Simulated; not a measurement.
# SiC/NbC: a contact from a semiconductor to a metal, part 5 of 5

Aim: where the metal's Fermi level sits in the semiconductor's gap in SiC/NbC, and what the stack passes. The semiconductor is SiC zinc blende(111), undoped, with its far face capped by hydrogen, and the metal is NbC rock salt(111), in direct contact. After relaxation the nearest pair at the metal is Nb–Si at 3.01 Å, at a slant. The common net has a side of 3.097 Å, which strains the semiconductor by +0.0 % and the metal by -2.7 %, against typed lattice constants near PBE's. The first steps treat the bulk crystals alone.

PBE DFT, plane waves, PAW files (the session's first sound run).

So far. Step 7 (The contact's transmission, atomic planes in the …): The semiconductor's channels close between -0.85 and +0.55 eV. In the worse lead the potential repeats within 19 meV, which the program lets pass.

### 9. A repeat with changed settings

This step: PBE DFT, plane waves, PAW files; ballistic transmission by layer matching between semi-infinite leads; changed: magnetization = {"spin_polarized": true}, basis.ecutwfc = "51.4 Ry", accuracy = "low".

System of this step: SiC/NbC. The cell holds 46 atoms: 22 C, 13 Si, 10 Nb and 1 H. Cell: a = 3.097 Å, b = 3.097 Å, c = 86.181 Å, α = 90.0°, β = 90.0°, γ = 120.0°. Regions: left electrode, 20 atoms (10 C and 10 Si); barrier, 6 atoms (3 C and 3 Si); right electrode, 19 atoms (10 Nb and 9 C). Vacuum lies along c.

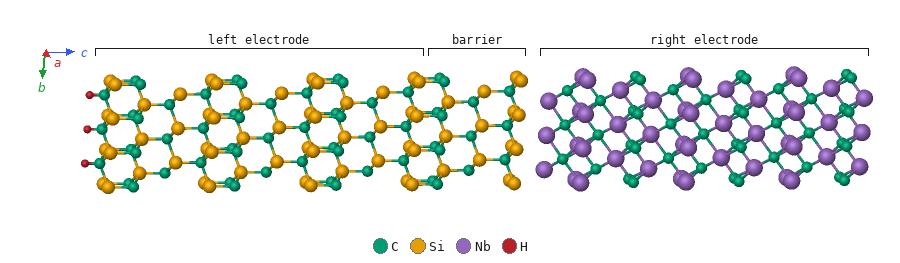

The cell of this step (carbon teal, silicon orange, niobium purple, hydrogen red). Bonds to atoms that aren't drawn are left out. 1×3×1 cells are drawn. Some periodic images of atoms are drawn too.

This run repeats an earlier one, its twin (the mis run, 6 atomic planes between the electrodes), with three settings changed (magnetization.spin_polarized, basis.ecutwfc, accuracy; files written aside). It is meant to test whether spin polarisation matters, whether the cutoff is converged and how the run responds. Where the input is shown as a difference, that is against the step before, not the twin.

input.yaml

```yaml
crystal:
  lattice:
    - [3.097, 0.0, 0.0]
    - [-1.5485, 2.6820806755, 0.0]
    - [0.0, 0.0, 86.1810622086]
  atoms:
    - { symbol: C, position: [0.66666667, 0.33333333, 0.1752125074] }
    - { symbol: Si, position: [0.0, 0.0, 0.1825471737] }
    - { symbol: C, position: [0.0, 0.0, 0.2045539006] }
    - { symbol: Si, position: [0.33333333, 0.66666667, 0.2118885669] }
    - { symbol: C, position: [0.33333333, 0.66666667, 0.2338952938] }
    - { symbol: Si, position: [0.66666667, 0.33333333, 0.2412299601] }
    - { symbol: C, position: [0.66666667, 0.33333333, 0.2632366869] }
    - { symbol: Si, position: [0.0, 0.0, 0.2705713533] }
    - { symbol: C, position: [0.0, 0.0, 0.2925780801] }
    - { symbol: Si, position: [0.33333333, 0.66666667, 0.2999127464] }
    - { symbol: C, position: [0.33333333, 0.66666667, 0.3219194733] }
    - { symbol: Si, position: [0.66666667, 0.33333333, 0.3292541396] }
    - { symbol: C, position: [0.66666667, 0.33333333, 0.3512608665] }
    - { symbol: Si, position: [0.0, 0.0, 0.3585955328] }
    - { symbol: C, position: [0.0, 0.0, 0.3806022597] }
    - { symbol: Si, position: [0.33333333, 0.66666667, 0.387936926] }
    - { symbol: C, position: [0.33333333, 0.66666667, 0.4099436528] }
    - { symbol: Si, position: [0.66666667, 0.33333333, 0.4172783192] }
    - { symbol: C, position: [0.66666667, 0.33333333, 0.4392811695] }
    - { symbol: Si, position: [0.0, 0.0, 0.4466161939] }
    - { symbol: C, position: [0.0, 0.0, 0.4686226237] }
    - { symbol: Si, position: [0.33333333, 0.66666667, 0.4759584479] }
    - { symbol: C, position: [0.33333333, 0.66666667, 0.4979750347] }
    - { symbol: Si, position: [0.66666667, 0.33333333, 0.5052979352] }
    - { symbol: C, position: [0.66666667, 0.33333333, 0.5273402772] }
    - { symbol: Si, position: [0.0, 0.0, 0.5354074502] }
    - { symbol: Nb, position: [0.33333333, 0.66666667, 0.5634496123] }
    - { symbol: C, position: [0.66666667, 0.33333333, 0.5775118273] }
    - { symbol: Nb, position: [0.0, 0.0, 0.593062421] }
    - { symbol: C, position: [0.33333333, 0.66666667, 0.608342977] }
    - { symbol: Nb, position: [0.66666667, 0.33333333, 0.6236235331] }
    - { symbol: C, position: [0.0, 0.0, 0.6389040891] }
    - { symbol: Nb, position: [0.33333333, 0.66666667, 0.6541846452] }
    - { symbol: C, position: [0.66666667, 0.33333333, 0.6694652012] }
    - { symbol: Nb, position: [0.0, 0.0, 0.6847457572] }
    - { symbol: C, position: [0.33333333, 0.66666667, 0.7000263133] }
    - { symbol: Nb, position: [0.66666667, 0.33333333, 0.7153068693] }
    - { symbol: C, position: [0.0, 0.0, 0.7305874254] }
    - { symbol: Nb, position: [0.33333333, 0.66666667, 0.7458679814] }
    - { symbol: C, position: [0.66666667, 0.33333333, 0.7611485374] }
    - { symbol: Nb, position: [0.0, 0.0, 0.7764290935] }
    - { symbol: C, position: [0.33333333, 0.66666667, 0.7917096495] }
    - { symbol: Nb, position: [0.66666667, 0.33333333, 0.8069902056] }
    - { symbol: C, position: [0.0, 0.0, 0.8222707616] }
    - { symbol: Nb, position: [0.33333333, 0.66666667, 0.8375513176] }
    - { symbol: H, position: [0.66666667, 0.33333333, 0.1624486824] }
kpoints:
  mp_grid: { grid: [12, 12, 1] }
scf:
  occupations: { method: fermi_dirac, width: 0.1 }
  max_iter: 150
hamiltonian:
  xc: pbe
efield:
  axis: 3
  dipole_correction: true
output:
  transmission:
    kmesh: [18, 18]
    e_range: [-2.5, 2.5]
    de: 0.05
    leads: [[8, 10], [35, 37]]
  dos: { projected: true, e_range: [-6, 5], de: 0.05 }
  write_potential: true
  write_density: true
  volumetric_format: npy
magnetization:
  spin_polarized: true
basis:
  ecutwfc: "51.4 Ry"
accuracy: low
```

Launch:

```sh
$ dft run input.yaml --threads 4 --pin off --max-ram 12288MiB --backend cpu --events-out ev --progress --plain --runs-dir out
```

Numbers of over 12 decimals in the logs are rounded to 6 here.

The log of the run:

```text
band count auto-derived: 197 (N_el = 271.0; filled up to band 136; 182 by the electrons, moments and atoms)
[...]
Crystal: 46 atoms, lattice volume = 715.855 Å³
Basis set: ecut = 699.332627 eV, 30323 PW (Γ)
Bands: 197, of which v1, the nominal top of the filled ones, is band 136 counted from 1 (135 counted from 0)
Symmetry: 6 space group operations
[...]
k-points: 19 of 144 (time reversal used)
[...]
SCF iter   1: F=—  HF=-59397.907994 eV  |F-HF|=—  |Δ(HF+E_count)|=         —  Δρ=7.38e-2 (↑7.38e-2 ↓7.38e-2)  dr2=4.16e2  dr2_m=0.00e0  M=0.000 μB ∫|m|=0.000 μB  β_m=0.30  ethr=3.10e-3  p=0.000 e·Å  D=5.25e-8 V/Å  ΔV_dip=-0.00 eV  dr2_dipole=7.32e1  V_vac-E_F(+/−)=6.90/6.90 eV  ⟨swp⟩=7.6  Hψ=18955  notcnv=0  defer=312
[...]
spin=Collinear: LDOS preconditioning applied to the charge; magnetization (m = ρ↑ − ρ↓) channel mixes plain (no charge-response kernel on spin).
SCF iter   2: F=—  HF=-59349.358686 eV  |F-HF|=—  |Δ(HF+E_count)|=    4.85e1  Δρ=3.41e-2 (↑3.41e-2 ↓3.41e-2)  dr2=7.10e1  dr2_m=0.00e0  M=0.000 μB ∫|m|=0.000 μB  β_m=0.41  ethr=3.10e-3  p=-0.010 e·Å  D=-2.52e-3 V/Å  ΔV_dip=0.22 eV  dr2_dipole=6.59e0  V_vac-E_F(+/−)=5.02/4.80 eV  ⟨swp⟩=3.6  Hψ=8894  notcnv=0  defer=649
density mixer auto → msr1: a metal under ldos (density of states about μ 0.57 of a free-electron gas's, 62 screened modes)
SCF iter   3: F=—  HF=-59338.711151 eV  |F-HF|=—  |Δ(HF+E_count)|=    1.06e1  Δρ=1.06e-2 (↑1.06e-2 ↓1.06e-2)  dr2=1.73e1  dr2_m=0.00e0  M=0.000 μB ∫|m|=0.000 μB  β_m=0.54  ethr=3.10e-3  p=-0.008 e·Å  D=-2.03e-3 V/Å  ΔV_dip=0.17 eV  dr2_dipole=5.21e0  V_vac-E_F(+/−)=3.93/3.75 eV  ⟨swp⟩=3.9  Hψ=7361  notcnv=0  defer=663
[...]
SCF iter  28: F=-59338.451411 eV  HF=-59338.451411 eV  |F-HF|=4.53e-8  |Δ(HF+E_count)|=   1.08e-8  Δρ=4.61e-7 (↑4.61e-7 ↓4.61e-7)  dr2=4.71e-8  dr2_m=0.00e0  M=0.000 μB ∫|m|=0.000 μB  ethr=3.69e-11  p=-0.055 e·Å  D=-1.40e-2 V/Å  ΔV_dip=1.21 eV  dr2_dipole=1.88e-9  V_vac-E_F(+/−)=4.63/3.42 eV  ⟨swp⟩=25.9  Hψ=26150  notcnv=0
SCF 1 converged in 28 iterations: F = -59338.451411 eV  dr2 = 4.71e-8
[...]
transmission: 400 of 3996 steps passed
transmission: 802 of 3996 steps passed
[...]
transmission: 3996 of 3996 steps passed
WARN: The input density's exchange-correlation potential varies sharply where the density is thin. Do not read a vacuum level from v_tot or v_xc, or from such a field of the output density. On a cell that repeats whose density bears no net charge and no dipole along the vacuum's axis use v_es (v_loc + v_h of the components); under efield.dipole_correction with no amplitude use v_es + v_field, which holds any external [...]
SCF converged after 28 iterations
the last check of whether an eigenvalue changes by more than its tolerance under the output density was not made (no_room)
Magnetization: 0.0000 μB (135.5000 up, 135.5000 down)
Absolute magnetization: 0.0000 μB (∫|ρ↑−ρ↓|)
[...]
Per-site moments (μB) at R_I (Å): [(0.0, 0.453750), (0.0, 0.782305), (0.0, 0.782305), (0.0, 0.782305), (0.0, 0.782305), (0.0, 0.782305), (0.0, 0.782305), (0.0, 0.782305), (0.0, 0.782305), (0.0, 0.782305), (0.0, 0.782305), (0.0, 0.782305), (0.0, 0.782305), (0.0, 0.782305), (0.0, 0.782305), (0.0, 0.782305), (0.0, 0.782305), (0.0, 0.782194), (0.0, 0.782194), (0.0, 0.782309), (0.0, 0.782318), (0.0, 0.782318), (0.0, 0.782 [...]
Free energy (F): -59338.451411 eV
[...]
Internal energy: -59338.149628 eV  (E = F + TS)
E sigma→0 (E₀):  -59338.300520 eV
Entropy (-TS):   -0.301783 eV (-6.561 meV/atom)
Fermi energy:    8.352929 eV
Dipole field:    D = -0.013957 V/Å  (p = -0.055216 e·Å, saw-weighted, corrected)
Work function:   Φ+ = 4.6279 eV   Φ− = 3.4250 eV
[...]
--- Band table (eV; the first three rows and the last of 38) ---
  k-point 0 ↑: bands = [... 132 lower, 7.8396, 7.8396, 7.9003, 7.9281, 7.9281, 8.1549, 8.2695, 8.2695, ... 57 higher]
  k-point 1 ↑: bands = [... 132 lower, 7.5741, 7.7189, 7.7375, 7.8751, 8.1027, 8.1074, 8.3921, 8.5406, ... 57 higher]
  k-point 2 ↑: bands = [... 132 lower, 7.3862, 7.6375, 7.9214, 7.9357, 8.1091, 8.2262, 8.4041, 8.6003, ... 57 higher]
  k-point 18 ↓: bands = [... 132 lower, 9.2250, 9.2616, 9.2968, 9.3213, 9.3874, 9.4494, 9.5369, 9.5961, ... 57 higher]
--- Transmission ---
  basis      : 121 plane waves across, 54 finite elements along
  points     : 37, standing for a mesh of 18 x 18
[...]
channels       : 0.000000e0 up, 0.000000e0 down
[...]
slowest decay  : 0.1917 /Å at (0.5000, 0.0000)
[...]
channels       : 1.092593e0 up, 1.092593e0 down
[...]
slowest decay  : 0.1312 /Å at (0.3333, 0.2778)
  junction   : crystal 0 to crystal 1, 31.54 to 59.14 Å
    transmission   : 0.000000e0 up, 0.000000e0 down
[...]
```

Run time: 30 min. Hardware: 4 threads of Arm Neoverse V1, shared host; peak memory 10 GiB.

This number moved little. The mean transmission between -2.50 and +2.50 eV is 0.0376 against 0.0376 in the twin: no change within 1 %, at 4.7 times the CPU time.

The two runs compared:

| quantity | this run | sound run | difference |
| --- | --- | --- | --- |
| free energy (eV) | -59338.45 | -59338.37 | -0.0805 |
| Fermi energy (eV) | 8.3529 | 8.3530 | -1.1e-4 |
| potential step in the lower lead (meV) | 0.8 | 1.2 | -0.400 |
| work function, upper face (eV) | 4.6279 | 4.6342 | -0.00624 |
| work function, lower face (eV) | 3.4250 | 3.4222 | 0.00281 |
| dipole along the normal (e·Å) | -0.055216 | -0.055631 | 4.1e-4 |
| dipole's counter field (V/Å) | -0.013957 | -0.014062 | 1.0e-4 |

The two runs differ clearly in the potential step in the lower lead: 0.8 meV against 1.2 meV.

### 10. What came out

```json
{
 "valence edge of the semiconductor lead against the Fermi level, 6 planes": "-0.80 eV",
 "conduction edge of the semiconductor lead against the Fermi level, 6 planes": "+0.60 eV",
 "valence edge of the semiconductor lead against the Fermi level, 10 planes": "-0.85 eV",
 "conduction edge of the semiconductor lead against the Fermi level, 10 planes": "+0.60 eV",
 "valence edge of the semiconductor lead against the Fermi level, 14 planes": "-0.85 eV",
 "conduction edge of the semiconductor lead against the Fermi level, 14 planes": "+0.55 eV"
}
```

What this shows: The metal's Fermi level lies in the gap of the semiconductor, 0.60 eV under the first conduction channel and 0.80 eV over the last valence one, as read in the lead, away from the contact; bands can bend on the way there. The edges are read from the typed mesh and energy grid, to 0.05 eV at best. Adding 8 atomic planes to the layer under the metal moves the conduction edge by -0.05 eV, about one grid step or less. The semiconductor is undoped and only a few nanometres thick, with its far face capped by hydrogen. A semilocal functional narrows gaps, and the two barriers add up to the gap, so their sum is too small. No spin-orbit coupling, phonons, disorder or image charges enter; the interfaces are ordered, one cell wide and lattice-matched by strain. Semilocal gaps are too small, which can bring a band edge of the barrier nearer to the Fermi level than it is.

[Logs are printed without paths, hosts, clocks, repeated set-up lines and the standing remarks that a program may print on its own settings, such as how far it seeks lower states.]

[Hosts, paths, dates, database ids (printed as entryN), source tags and the programs' standing remarks are cut or masked in the printed files.]
